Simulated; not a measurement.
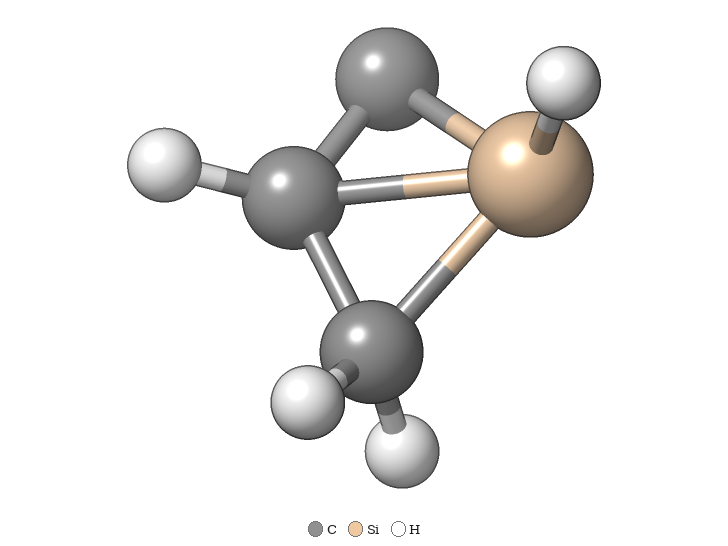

Ball-and-stick drawing of a structure. Every bond is drawn as one stick, whatever its order.

The computed structure is the end point of a PBE-D4/def2-SVP optimisation. No frequency run is at hand to confirm it as a minimum.

Description:

It has 8 atoms: 3 carbon, 4 hydrogen and 1 silicon (C3H4Si). This geometry has C1 symmetry.

Cost: the calculation behind this (8 atoms in its input) took 12 s on 2 threads of Arm Neoverse V2. The host was shared with other jobs. The program was a development build.
